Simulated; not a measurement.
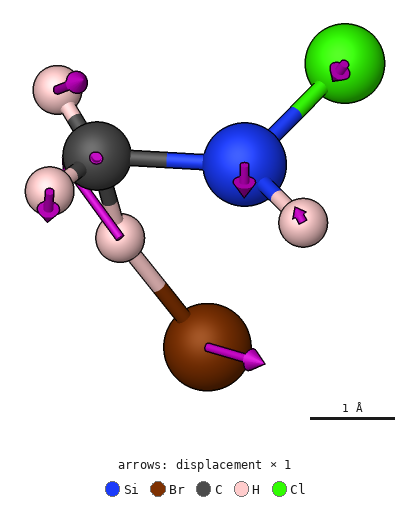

A relaxation of CH4BrClSi (started from a transition state, displaced along its imaginary mode). The starting structure is drawn; purple arrows show the displacements, at their true length. The two geometries are superimposed by the best rigid fit.

The picture is a ball-and-stick view, seen at a tilt.

Level of theory: RKS PBE0-D4/def2-TZVP. Settings: force threshold 0.005 eV/Å; at most 200 steps.

### What did the optimiser do to the structure, and how much energy did it gain?

After 14 accepted moves (15 points after the start) the energy has fallen by 63.6 kcal/mol. The largest force component goes from 1.8 to 0.0019 eV/Å. The line search rejected the trial step at point 9 of the run, counted from 0. The atom that moves furthest after the best rigid fit is an H atom (1.25 Å). By element the largest moves are H 1.25 Å, Br 0.93 Å, Si 0.50 Å, Cl 0.38 Å, C 0.16 Å. Among the contacts that change: Br–H 1.907 → 3.483 Å, Br–Si 2.878 → 2.216 Å, H–Si 1.954 → 2.453 Å, C–H 1.293 → 1.092 Å. New bonds form, among them: Br–Si (2.88 → 2.22 Å). Among the angles between lasting bonds that change: Si–C–H 77.3° → 110.5°, C–Si–Cl 121.9° → 109.8°, Si–C–H 121.0° → 109.9°.

Timing: a run of the PBE0-D4/def2-TZVP calculation behind this (8 atoms in its input) took 46 s of wall time on 4 threads of Intel Xeon Platinum 8488C. Launch command: `dft run in.yaml --threads 4 --pin off --events-out ev --progress --plain --max-ram 9574MiB`. The host was shared with other jobs. The program was a development build.
